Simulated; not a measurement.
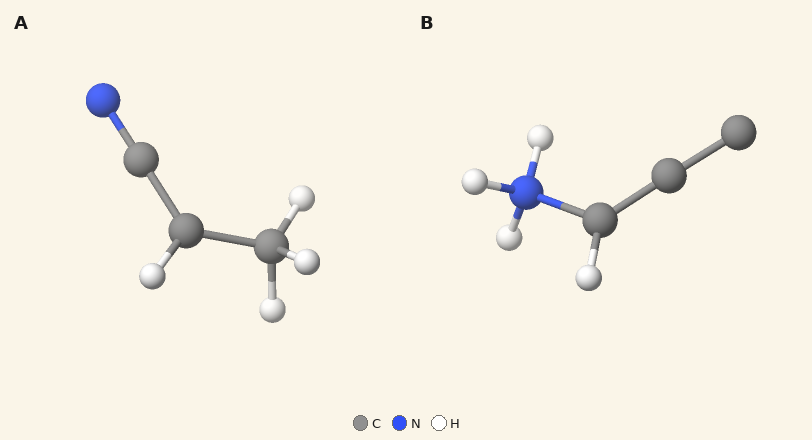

2 stationary structures of one formula. Charge +1, singlet. Geometries: PBE0-D4/def2-TZVP. Electronic energies: RHF-CCSD(T) (frozen core)/def2-TZVPP, without zero-point energy. No frequency run is at hand to confirm each as a minimum. Each is one conformer, not always the lowest.

Rank them by energy, lowest first.

A is lowest; B lies 41.3 kcal/mol above it (Cs).

Give E(B) − E(A) in kcal/mol at these levels too: r2SCAN-D4/def2-TZVPP; PBE-D4/def2-TZVPP; RHF-CCSD(T) (frozen core)/def2-TZVPP; B3LYP-D4/def2-TZVPP; PBE0-D4/def2-TZVPP; PBE0-D4/def2-TZVP; ωB97M-V/def2-TZVPP.

| level | E(B) − E(A) (kcal/mol) |
| --- | --- |
| r2SCAN-D4/def2-TZVPP | +48.1 |
| PBE-D4/def2-TZVPP | +47.8 |
| RHF-CCSD(T) (frozen core)/def2-TZVPP | +41.3 |
| B3LYP-D4/def2-TZVPP | +45.6 |
| PBE0-D4/def2-TZVPP | +45.5 |
| PBE0-D4/def2-TZVP | +46.3 |
| ωB97M-V/def2-TZVPP | +43.0 |

Run times: 14 timed runs behind this (inputs of 8 atoms) needed 1.7 to 41 s of wall time each (median 3.6 s), on 2 threads of Arm Neoverse V1. The hosts were shared with other jobs. The program was a development build.
